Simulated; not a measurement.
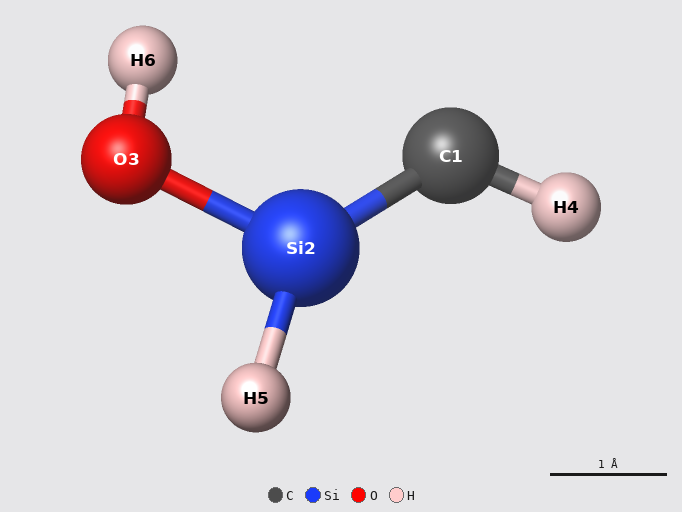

Numbered structure. Charge −1, singlet. The computed structure is the end point of a PBE0-D4/def2-TZVPD optimisation. No frequency run is at hand to confirm it as a minimum.

Give these bond angles: Si2–C1–H4, C1–Si2–O3, C1–Si2–H5, O3–Si2–H5, Si2–O3–H6.

```tsv
angle	degrees
Si2–C1–H4	122.4
C1–Si2–O3	119.1
C1–Si2–H5	142.7
O3–Si2–H5	98.2
Si2–O3–H6	104.8
```

Time and hardware: the PBE0-D4/def2-TZVPD run behind this (6 atoms in its input) took 27 s of wall time on 2 threads of Arm Neoverse V1. The host was shared with other jobs. The program was a development build.
